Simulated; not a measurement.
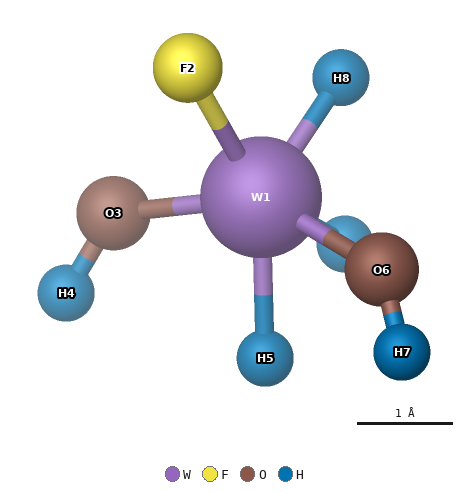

The structure as given in the input (ball-and-stick view, seen at a tilt; atoms are numbered from 1 in the order of the input). Sticks mark near contacts. Bond lengths as drawn: F–W 1.93 Å, H–O 0.93 to 1.01 Å, H–W 1.71 to 1.75 Å and O–W 1.83 to 1.87 Å.

Molecular dynamics, with input and output: WH5O2F (part 1 of 3)

System: WH5O2F.
Method: RKS PBE/def2-SVP.

One setting was made poor on purpose. It belongs to a series of runs on one base structure; here: dynamics from the last frame of an earlier run. Figures and captions count atoms from 1; the log counts them from 0 in places.

**The input**
```yaml
crystal:
  periodic: [false, false, false]
  atoms:
    - { symbol: W, position_ang: [-0.031745, -0.137169, 0.199249] }
    - { symbol: F, position_ang: [0.145294, -0.666071, 2.048445] }
    - { symbol: O, position_ang: [1.773048, -0.464886, -0.174376] }
    - { symbol: H, position_ang: [2.437943, 0.144883, -0.623391] }
    - { symbol: H, position_ang: [0.296844, 1.087179, -0.997314] }
    - { symbol: O, position_ang: [-1.450573, 1.013449, 0.228351] }
    - { symbol: H, position_ang: [-1.601256, 1.870875, -0.092924] }
    - { symbol: H, position_ang: [-0.75497, -1.657881, -0.071207] }
    - { symbol: H, position_ang: [-0.345617, -0.507031, -1.481091] }
basis:
  gaussian: { orbitals: def2-SVP }
hamiltonian:
  xc: pbe
md:
  timestep: 0.5
  n_steps: 250
  ensemble: nvt_nose_hoover
  temperature: 300.0
  initial_velocities: maxwell_boltzmann
  seed: 826731
  nose_hoover: { tau: 3.0, chain_length: 1 }
```

Run on 2 threads of Arm Neoverse V1, 24 GiB of memory available, shared host.

Command:
```bash
dft run input.yaml --threads 2 --pin off --max-ram 3072MiB --backend cpu --events-out ev --progress --plain --runs-dir out
```

**Log**
```
Engine: dft, aarch64-unknown-linux-gnu
Functional definition: PBE
  parameter kappa = 0.804
  parameter beta = 0.06672455060314922
  exchange = pbe_x(kappa = kappa, mu = beta*pi^2/3)
  correlation = pbe_c(beta = beta)
1031 factors; their error is unknown
mean field evaluation 1: about -8697.8486 eV, gradient 7.9e1 eV
mean field evaluation 2: about -8572.6067 eV, gradient 2.5e2 eV
mean field evaluation 4: about -8707.3792 eV, gradient 2.7e1 eV
mean field evaluation 8: about -8708.9030 eV, gradient 1.2e0 eV
mean field evaluation 16: about -8708.8578 eV, gradient 5.5e-4 eV
mean field -8708.85781914 eV, -320.0446217777 hartree, gradient 4.1e-5 eV, S^2 0.000000; 0 other end points of the search recorded, 0 dependent functions left out
the calculation of the forces begins
reference -8708.85788566 eV, -320.0446242222 hartree; 22, 22 occupied and 77, 77 virtual orbitals, 1031 factors
md step     0: t =     0.00 fs  T =   300.0 K  F+E_penalty+E_count = -8708.85781914 eV  E_kin = 0.271446 eV  conserved = -8708.58637315 eV  (32 SCF iters)
these checks for a lower state are left out or cut short: starts, cluster_reference, orbital_swaps, neighbouring_geometries, increment
1031 factors; their error is unknown
mean field -8708.88173820 eV, -320.0455007867 hartree, gradient 1.8e-5 eV, S^2 0.000000; 0 other end points of the search recorded, 0 dependent functions left out
the calculation of the forces begins
reference -8708.88180465 eV, -320.0455032287 hartree; 22, 22 occupied and 77, 77 virtual orbitals, 1031 factors
md step     1: t =     0.50 fs  T =   325.0 K  F+E_penalty+E_count = -8708.88173820 eV  E_kin = 0.294062 eV  conserved = -8708.58750495 eV  (34 SCF iters)
[... from here on the SCF iterations and repeated set-up lines of each step are left out, up to the last step ...]
md step     2: t =     1.00 fs  T =   339.6 K  F+E_penalty+E_count = -8708.89700934 eV  E_kin = 0.307308 eV  conserved = -8708.58802104 eV  (34 SCF iters)
md step     3: t =     1.50 fs  T =   333.3 K  F+E_penalty+E_count = -8708.89472220 eV  E_kin = 0.301582 eV  conserved = -8708.58785303 eV  (34 SCF iters)
md step     4: t =     2.00 fs  T =   308.3 K  F+E_penalty+E_count = -8708.87666302 eV  E_kin = 0.278931 eV  conserved = -8708.58734687 eV  (34 SCF iters)
md step     5: t =     2.50 fs  T =   274.4 K  F+E_penalty+E_count = -8708.85050253 eV  E_kin = 0.248314 eV  conserved = -8708.58681174 eV  (33 SCF iters)
md step     6: t =     3.00 fs  T =   242.8 K  F+E_penalty+E_count = -8708.82481325 eV  E_kin = 0.219719 eV  conserved = -8708.58636543 eV  (33 SCF iters)
md step     7: t =     3.50 fs  T =   222.4 K  F+E_penalty+E_count = -8708.80685060 eV  E_kin = 0.201266 eV  conserved = -8708.58601345 eV  (33 SCF iters)
md step     8: t =     4.00 fs  T =   219.8 K  F+E_penalty+E_count = -8708.80221069 eV  E_kin = 0.198859 eV  conserved = -8708.58579466 eV  (34 SCF iters)
md step     9: t =     4.50 fs  T =   238.6 K  F+E_penalty+E_count = -8708.81418924 eV  E_kin = 0.215869 eV  conserved = -8708.58586003 eV  (33 SCF iters)
md step    10: t =     5.00 fs  T =   277.4 K  F+E_penalty+E_count = -8708.84157515 eV  E_kin = 0.251021 eV  conserved = -8708.58638708 eV  (33 SCF iters)
md step    11: t =     5.50 fs  T =   326.3 K  F+E_penalty+E_count = -8708.87602833 eV  E_kin = 0.295277 eV  conserved = -8708.58734023 eV  (33 SCF iters)
md step    12: t =     6.00 fs  T =   366.8 K  F+E_penalty+E_count = -8708.90268415 eV  E_kin = 0.331863 eV  conserved = -8708.58827023 eV  (33 SCF iters)
md step    13: t =     6.50 fs  T =   380.2 K  F+E_penalty+E_count = -8708.90728081 eV  E_kin = 0.344039 eV  conserved = -8708.58844915 eV  (33 SCF iters)
md step    14: t =     7.00 fs  T =   362.8 K  F+E_penalty+E_count = -8708.88756717 eV  E_kin = 0.328292 eV  conserved = -8708.58747158 eV  (34 SCF iters)
md step    15: t =     7.50 fs  T =   332.2 K  F+E_penalty+E_count = -8708.85903995 eV  E_kin = 0.300549 eV  conserved = -8708.58591253 eV  (34 SCF iters)
md step    16: t =     8.00 fs  T =   315.2 K  F+E_penalty+E_count = -8708.84544935 eV  E_kin = 0.285208 eV  conserved = -8708.58507754 eV  (33 SCF iters)
md step    17: t =     8.50 fs  T =   326.0 K  F+E_penalty+E_count = -8708.85940007 eV  E_kin = 0.295000 eV  conserved = -8708.58565624 eV  (34 SCF iters)
md step    18: t =     9.00 fs  T =   355.1 K  F+E_penalty+E_count = -8708.89249364 eV  E_kin = 0.321324 eV  conserved = -8708.58697463 eV  (33 SCF iters)
md step    19: t =     9.50 fs  T =   379.6 K  F+E_penalty+E_count = -8708.92487786 eV  E_kin = 0.343493 eV  conserved = -8708.58792172 eV  (32 SCF iters)
md step    20: t =    10.00 fs  T =   382.1 K  F+E_penalty+E_count = -8708.94177079 eV  E_kin = 0.345729 eV  conserved = -8708.58806875 eV  (33 SCF iters)
md step    21: t =    10.50 fs  T =   360.5 K  F+E_penalty+E_count = -8708.94084122 eV  E_kin = 0.326146 eV  conserved = -8708.58768265 eV  (33 SCF iters)
md step    22: t =    11.00 fs  T =   324.5 K  F+E_penalty+E_count = -8708.92872023 eV  E_kin = 0.293622 eV  conserved = -8708.58717309 eV  (33 SCF iters)
md step    23: t =    11.50 fs  T =   287.1 K  F+E_penalty+E_count = -8708.91439688 eV  E_kin = 0.259787 eV  conserved = -8708.58676514 eV  (33 SCF iters)
md step    24: t =    12.00 fs  T =   258.2 K  F+E_penalty+E_count = -8708.90519306 eV  E_kin = 0.233625 eV  conserved = -8708.58650004 eV  (34 SCF iters)
md step    25: t =    12.50 fs  T =   243.4 K  F+E_penalty+E_count = -8708.90584037 eV  E_kin = 0.220254 eV  conserved = -8708.58636212 eV  (33 SCF iters)
md step    26: t =    13.00 fs  T =   244.8 K  F+E_penalty+E_count = -8708.91868252 eV  E_kin = 0.221533 eV  conserved = -8708.58639236 eV  (33 SCF iters)
md step    27: t =    13.50 fs  T =   260.9 K  F+E_penalty+E_count = -8708.94319981 eV  E_kin = 0.236066 eV  conserved = -8708.58669894 eV  (34 SCF iters)
md step    28: t =    14.00 fs  T =   285.4 K  F+E_penalty+E_count = -8708.97468259 eV  E_kin = 0.258195 eV  conserved = -8708.58733306 eV  (34 SCF iters)
md step    29: t =    14.50 fs  T =   307.1 K  F+E_penalty+E_count = -8709.00386705 eV  E_kin = 0.277863 eV  conserved = -8708.58811572 eV  (34 SCF iters)
md step    30: t =    15.00 fs  T =   313.9 K  F+E_penalty+E_count = -8709.01998987 eV  E_kin = 0.284054 eV  conserved = -8708.58861282 eV  (33 SCF iters)
md step    31: t =    15.50 fs  T =   300.3 K  F+E_penalty+E_count = -8709.01732516 eV  E_kin = 0.271679 eV  conserved = -8708.58841301 eV  (33 SCF iters)
md step    32: t =    16.00 fs  T =   272.7 K  F+E_penalty+E_count = -8709.00074174 eV  E_kin = 0.246766 eV  conserved = -8708.58756729 eV  (33 SCF iters)
md step    33: t =    16.50 fs  T =   247.3 K  F+E_penalty+E_count = -8708.98404196 eV  E_kin = 0.223764 eV  conserved = -8708.58671321 eV  (33 SCF iters)
md step    34: t =    17.00 fs  T =   238.2 K  F+E_penalty+E_count = -8708.98026283 eV  E_kin = 0.215541 eV  conserved = -8708.58654898 eV  (34 SCF iters)
md step    35: t =    17.50 fs  T =   248.0 K  F+E_penalty+E_count = -8708.99191041 eV  E_kin = 0.224427 eV  conserved = -8708.58713855 eV  (33 SCF iters)
md step    36: t =    18.00 fs  T =   267.3 K  F+E_penalty+E_count = -8709.01022673 eV  E_kin = 0.241861 eV  conserved = -8708.58791863 eV  (34 SCF iters)
md step    37: t =    18.50 fs  T =   282.7 K  F+E_penalty+E_count = -8709.02313616 eV  E_kin = 0.255769 eV  conserved = -8708.58833090 eV  (33 SCF iters)
md step    38: t =    19.00 fs  T =   285.7 K  F+E_penalty+E_count = -8709.02347860 eV  E_kin = 0.258547 eV  conserved = -8708.58824720 eV  (33 SCF iters)
md step    39: t =    19.50 fs  T =   276.3 K  F+E_penalty+E_count = -8709.01144738 eV  E_kin = 0.249964 eV  conserved = -8708.58786610 eV  (33 SCF iters)
md step    40: t =    20.00 fs  T =   259.8 K  F+E_penalty+E_count = -8708.99207308 eV  E_kin = 0.235048 eV  conserved = -8708.58743078 eV  (33 SCF iters)
md step    41: t =    20.50 fs  T =   243.6 K  F+E_penalty+E_count = -8708.97164015 eV  E_kin = 0.220440 eV  conserved = -8708.58707313 eV  (33 SCF iters)
md step    42: t =    21.00 fs  T =   234.3 K  F+E_penalty+E_count = -8708.95553473 eV  E_kin = 0.212003 eV  conserved = -8708.58681941 eV  (33 SCF iters)
md step    43: t =    21.50 fs  T =   236.6 K  F+E_penalty+E_count = -8708.94765548 eV  E_kin = 0.214125 eV  conserved = -8708.58667256 eV  (33 SCF iters)
md step    44: t =    22.00 fs  T =   253.6 K  F+E_penalty+E_count = -8708.95021643 eV  E_kin = 0.229471 eV  conserved = -8708.58668875 eV  (33 SCF iters)
md step    45: t =    22.50 fs  T =   284.9 K  F+E_penalty+E_count = -8708.96276773 eV  E_kin = 0.257813 eV  conserved = -8708.58697702 eV  (33 SCF iters)
md step    46: t =    23.00 fs  T =   324.7 K  F+E_penalty+E_count = -8708.98043550 eV  E_kin = 0.293796 eV  conserved = -8708.58757250 eV  (33 SCF iters)
md step    47: t =    23.50 fs  T =   360.2 K  F+E_penalty+E_count = -8708.99335190 eV  E_kin = 0.325895 eV  conserved = -8708.58824986 eV  (33 SCF iters)
md step    48: t =    24.00 fs  T =   376.2 K  F+E_penalty+E_count = -8708.99025719 eV  E_kin = 0.340363 eV  conserved = -8708.58850264 eV  (33 SCF iters)
md step    49: t =    24.50 fs  T =   365.5 K  F+E_penalty+E_count = -8708.96658569 eV  E_kin = 0.330742 eV  conserved = -8708.58789561 eV  (33 SCF iters)
md step    50: t =    25.00 fs  T =   337.7 K  F+E_penalty+E_count = -8708.93114846 eV  E_kin = 0.305565 eV  conserved = -8708.58663949 eV  (33 SCF iters)
md step    51: t =    25.50 fs  T =   314.1 K  F+E_penalty+E_count = -8708.90258943 eV  E_kin = 0.284193 eV  conserved = -8708.58567719 eV  (33 SCF iters)
md step    52: t =    26.00 fs  T =   311.4 K  F+E_penalty+E_count = -8708.89520570 eV  E_kin = 0.281764 eV  conserved = -8708.58580196 eV  (33 SCF iters)
md step    53: t =    26.50 fs  T =   328.6 K  F+E_penalty+E_count = -8708.90725696 eV  E_kin = 0.297290 eV  conserved = -8708.58677006 eV  (33 SCF iters)
md step    54: t =    27.00 fs  T =   349.5 K  F+E_penalty+E_count = -8708.92401585 eV  E_kin = 0.316202 eV  conserved = -8708.58766243 eV  (33 SCF iters)
md step    55: t =    27.50 fs  T =   357.3 K  F+E_penalty+E_count = -8708.93096440 eV  E_kin = 0.323259 eV  conserved = -8708.58789721 eV  (33 SCF iters)
md step    56: t =    28.00 fs  T =   345.8 K  F+E_penalty+E_count = -8708.92316142 eV  E_kin = 0.312913 eV  conserved = -8708.58755859 eV  (33 SCF iters)
md step    57: t =    28.50 fs  T =   320.5 K  F+E_penalty+E_count = -8708.90491856 eV  E_kin = 0.290015 eV  conserved = -8708.58702231 eV  (33 SCF iters)
md step    58: t =    29.00 fs  T =   291.8 K  F+E_penalty+E_count = -8708.88431490 eV  E_kin = 0.264049 eV  conserved = -8708.58657366 eV  (33 SCF iters)
md step    59: t =    29.50 fs  T =   269.2 K  F+E_penalty+E_count = -8708.86852748 eV  E_kin = 0.243550 eV  conserved = -8708.58630260 eV  (33 SCF iters)
md step    60: t =    30.00 fs  T =   258.5 K  F+E_penalty+E_count = -8708.86211292 eV  E_kin = 0.233872 eV  conserved = -8708.58617950 eV  (33 SCF iters)
md step    61: t =    30.50 fs  T =   262.4 K  F+E_penalty+E_count = -8708.86725806 eV  E_kin = 0.237426 eV  conserved = -8708.58617451 eV  (34 SCF iters)
md step    62: t =    31.00 fs  T =   280.8 K  F+E_penalty+E_count = -8708.88412659 eV  E_kin = 0.254102 eV  conserved = -8708.58633944 eV  (34 SCF iters)
md step    63: t =    31.50 fs  T =   309.9 K  F+E_penalty+E_count = -8708.91006457 eV  E_kin = 0.280443 eV  conserved = -8708.58678192 eV  (34 SCF iters)
md step    64: t =    32.00 fs  T =   340.6 K  F+E_penalty+E_count = -8708.93815353 eV  E_kin = 0.308171 eV  conserved = -8708.58750044 eV  (34 SCF iters)
md step    65: t =    32.50 fs  T =   359.2 K  F+E_penalty+E_count = -8708.95764602 eV  E_kin = 0.325044 eV  conserved = -8708.58820303 eV  (35 SCF iters)
md step    66: t =    33.00 fs  T =   354.5 K  F+E_penalty+E_count = -8708.95885654 eV  E_kin = 0.320778 eV  conserved = -8708.58836886 eV  (34 SCF iters)
md step    67: t =    33.50 fs  T =   326.7 K  F+E_penalty+E_count = -8708.94101638 eV  E_kin = 0.295615 eV  conserved = -8708.58769011 eV  (34 SCF iters)
md step    68: t =    34.00 fs  T =   290.8 K  F+E_penalty+E_count = -8708.91600537 eV  E_kin = 0.263146 eV  conserved = -8708.58655645 eV  (34 SCF iters)
md step    69: t =    34.50 fs  T =   267.4 K  F+E_penalty+E_count = -8708.90155220 eV  E_kin = 0.241948 eV  conserved = -8708.58588266 eV  (34 SCF iters)
md step    70: t =    35.00 fs  T =   267.6 K  F+E_penalty+E_count = -8708.90778741 eV  E_kin = 0.242091 eV  conserved = -8708.58620600 eV  (34 SCF iters)
md step    71: t =    35.50 fs  T =   286.0 K  F+E_penalty+E_count = -8708.92993444 eV  E_kin = 0.258743 eV  conserved = -8708.58713924 eV  (35 SCF iters)
md step    72: t =    36.00 fs  T =   307.0 K  F+E_penalty+E_count = -8708.95394283 eV  E_kin = 0.277778 eV  conserved = -8708.58789591 eV  (35 SCF iters)
md step    73: t =    36.50 fs  T =   317.0 K  F+E_penalty+E_count = -8708.96789152 eV  E_kin = 0.286813 eV  conserved = -8708.58807193 eV  (34 SCF iters)
md step    74: t =    37.00 fs  T =   311.7 K  F+E_penalty+E_count = -8708.96840887 eV  E_kin = 0.282052 eV  conserved = -8708.58778478 eV  (34 SCF iters)
md step    75: t =    37.50 fs  T =   295.8 K  F+E_penalty+E_count = -8708.95946180 eV  E_kin = 0.267640 eV  conserved = -8708.58734376 eV  (34 SCF iters)
md step    76: t =    38.00 fs  T =   277.4 K  F+E_penalty+E_count = -8708.94779614 eV  E_kin = 0.250989 eV  conserved = -8708.58697188 eV  (34 SCF iters)
md step    77: t =    38.50 fs  T =   263.8 K  F+E_penalty+E_count = -8708.93935458 eV  E_kin = 0.238719 eV  conserved = -8708.58673891 eV  (34 SCF iters)
md step    78: t =    39.00 fs  T =   259.8 K  F+E_penalty+E_count = -8708.93798719 eV  E_kin = 0.235078 eV  conserved = -8708.58662638 eV  (34 SCF iters)
md step    79: t =    39.50 fs  T =   267.5 K  F+E_penalty+E_count = -8708.94558502 eV  E_kin = 0.241999 eV  conserved = -8708.58662172 eV  (34 SCF iters)
md step    80: t =    40.00 fs  T =   286.4 K  F+E_penalty+E_count = -8708.96219022 eV  E_kin = 0.259181 eV  conserved = -8708.58677763 eV  (34 SCF iters)
md step    81: t =    40.50 fs  T =   313.0 K  F+E_penalty+E_count = -8708.98521538 eV  E_kin = 0.283226 eV  conserved = -8708.58717705 eV  (34 SCF iters)
md step    82: t =    41.00 fs  T =   338.9 K  F+E_penalty+E_count = -8709.00838862 eV  E_kin = 0.306612 eV  conserved = -8708.58778672 eV  (34 SCF iters)
md step    83: t =    41.50 fs  T =   352.6 K  F+E_penalty+E_count = -8709.02263361 eV  E_kin = 0.319025 eV  conserved = -8708.58832140 eV  (34 SCF iters)
md step    84: t =    42.00 fs  T =   345.8 K  F+E_penalty+E_count = -8709.02072170 eV  E_kin = 0.312866 eV  conserved = -8708.58834184 eV  (34 SCF iters)
md step    85: t =    42.50 fs  T =   320.7 K  F+E_penalty+E_count = -8709.00376112 eV  E_kin = 0.290135 eV  conserved = -8708.58765717 eV  (34 SCF iters)
md step    86: t =    43.00 fs  T =   291.4 K  F+E_penalty+E_count = -8708.98328099 eV  E_kin = 0.263658 eV  conserved = -8708.58668482 eV  (34 SCF iters)
md step    87: t =    43.50 fs  T =   275.3 K  F+E_penalty+E_count = -8708.97434646 eV  E_kin = 0.249078 eV  conserved = -8708.58620468 eV  (34 SCF iters)
md step    88: t =    44.00 fs  T =   280.3 K  F+E_penalty+E_count = -8708.98421917 eV  E_kin = 0.253601 eV  conserved = -8708.58658550 eV  (34 SCF iters)
md step    89: t =    44.50 fs  T =   300.1 K  F+E_penalty+E_count = -8709.00733843 eV  E_kin = 0.271555 eV  conserved = -8708.58742814 eV  (34 SCF iters)
md step    90: t =    45.00 fs  T =   320.5 K  F+E_penalty+E_count = -8709.03107405 eV  E_kin = 0.290004 eV  conserved = -8708.58807073 eV  (34 SCF iters)
md step    91: t =    45.50 fs  T =   329.7 K  F+E_penalty+E_count = -8709.04540918 eV  E_kin = 0.298288 eV  conserved = -8708.58820945 eV  (34 SCF iters)
md step    92: t =    46.00 fs  T =   324.4 K  F+E_penalty+E_count = -8709.04786990 eV  E_kin = 0.293521 eV  conserved = -8708.58796671 eV  (34 SCF iters)
md step    93: t =    46.50 fs  T =   309.1 K  F+E_penalty+E_count = -8709.04210339 eV  E_kin = 0.279654 eV  conserved = -8708.58760588 eV  (34 SCF iters)
md step    94: t =    47.00 fs  T =   291.0 K  F+E_penalty+E_count = -8709.03391869 eV  E_kin = 0.263314 eV  conserved = -8708.58730567 eV  (34 SCF iters)
md step    95: t =    47.50 fs  T =   276.7 K  F+E_penalty+E_count = -8709.02834584 eV  E_kin = 0.250336 eV  conserved = -8708.58711755 eV  (33 SCF iters)
md step    96: t =    48.00 fs  T =   270.1 K  F+E_penalty+E_count = -8709.02863480 eV  E_kin = 0.244427 eV  conserved = -8708.58703007 eV  (33 SCF iters)
md step    97: t =    48.50 fs  T =   273.1 K  F+E_penalty+E_count = -8709.03630246 eV  E_kin = 0.247139 eV  conserved = -8708.58705154 eV  (34 SCF iters)
md step    98: t =    49.00 fs  T =   284.9 K  F+E_penalty+E_count = -8709.05098012 eV  E_kin = 0.257766 eV  conserved = -8708.58724379 eV  (35 SCF iters)
md step    99: t =    49.50 fs  T =   301.3 K  F+E_penalty+E_count = -8709.06959130 eV  E_kin = 0.272617 eV  conserved = -8708.58765958 eV  (33 SCF iters)
md step   100: t =    50.00 fs  T =   314.7 K  F+E_penalty+E_count = -8709.08583054 eV  E_kin = 0.284742 eV  conserved = -8708.58820566 eV  (34 SCF iters)
md step   101: t =    50.50 fs  T =   316.2 K  F+E_penalty+E_count = -8709.09188602 eV  E_kin = 0.286073 eV  conserved = -8708.58857749 eV  (34 SCF iters)
md step   102: t =    51.00 fs  T =   301.1 K  F+E_penalty+E_count = -8709.08312627 eV  E_kin = 0.272478 eV  conserved = -8708.58842668 eV  (33 SCF iters)
md step   103: t =    51.50 fs  T =   274.5 K  F+E_penalty+E_count = -8709.06295023 eV  E_kin = 0.248367 eV  conserved = -8708.58772251 eV  (33 SCF iters)
md step   104: t =    52.00 fs  T =   249.4 K  F+E_penalty+E_count = -8709.04259367 eV  E_kin = 0.225674 eV  conserved = -8708.58693820 eV  (34 SCF iters)
md step   105: t =    52.50 fs  T =   239.1 K  F+E_penalty+E_count = -8709.03389588 eV  E_kin = 0.216310 eV  conserved = -8708.58669922 eV  (34 SCF iters)
md step   106: t =    53.00 fs  T =   247.5 K  F+E_penalty+E_count = -8709.04045633 eV  E_kin = 0.223915 eV  conserved = -8708.58716409 eV  (34 SCF iters)
md step   107: t =    53.50 fs  T =   267.4 K  F+E_penalty+E_count = -8709.05542994 eV  E_kin = 0.241969 eV  conserved = -8708.58789472 eV  (34 SCF iters)
md step   108: t =    54.00 fs  T =   286.5 K  F+E_penalty+E_count = -8709.06755373 eV  E_kin = 0.259250 eV  conserved = -8708.58835072 eV  (34 SCF iters)
md step   109: t =    54.50 fs  T =   295.4 K  F+E_penalty+E_count = -8709.06898049 eV  E_kin = 0.267298 eV  conserved = -8708.58834127 eV  (34 SCF iters)
md step   110: t =    55.00 fs  T =   292.0 K  F+E_penalty+E_count = -8709.05861172 eV  E_kin = 0.264234 eV  conserved = -8708.58801279 eV  (34 SCF iters)
md step   111: t =    55.50 fs  T =   280.4 K  F+E_penalty+E_count = -8709.04045894 eV  E_kin = 0.253720 eV  conserved = -8708.58760010 eV  (34 SCF iters)
md step   112: t =    56.00 fs  T =   267.1 K  F+E_penalty+E_count = -8709.02028374 eV  E_kin = 0.241708 eV  conserved = -8708.58725012 eV  (33 SCF iters)
md step   113: t =    56.50 fs  T =   258.4 K  F+E_penalty+E_count = -8709.00323856 eV  E_kin = 0.233833 eV  conserved = -8708.58700094 eV  (33 SCF iters)
md step   114: t =    57.00 fs  T =   259.0 K  F+E_penalty+E_count = -8708.99305731 eV  E_kin = 0.234338 eV  conserved = -8708.58685421 eV  (33 SCF iters)
md step   115: t =    57.50 fs  T =   271.5 K  F+E_penalty+E_count = -8708.99182772 eV  E_kin = 0.245676 eV  conserved = -8708.58685746 eV  (34 SCF iters)
md step   116: t =    58.00 fs  T =   295.6 K  F+E_penalty+E_count = -8708.99914048 eV  E_kin = 0.267461 eV  conserved = -8708.58711339 eV  (33 SCF iters)
md step   117: t =    58.50 fs  T =   325.6 K  F+E_penalty+E_count = -8709.01049392 eV  E_kin = 0.294589 eV  conserved = -8708.58765971 eV  (34 SCF iters)
md step   118: t =    59.00 fs  T =   349.9 K  F+E_penalty+E_count = -8709.01681361 eV  E_kin = 0.316632 eV  conserved = -8708.58828008 eV  (35 SCF iters)
md step   119: t =    59.50 fs  T =   355.7 K  F+E_penalty+E_count = -8709.00798798 eV  E_kin = 0.321884 eV  conserved = -8708.58847697 eV  (35 SCF iters)
md step   120: t =    60.00 fs  T =   338.4 K  F+E_penalty+E_count = -8708.98066073 eV  E_kin = 0.306183 eV  conserved = -8708.58783101 eV  (34 SCF iters)
```

Cost: the PBE/def2-SVP dynamics run behind this (9 atoms in its input) took 8.4 min of wall time on 2 threads of Arm Neoverse V1. The machine was shared with other jobs. The program was a development build.
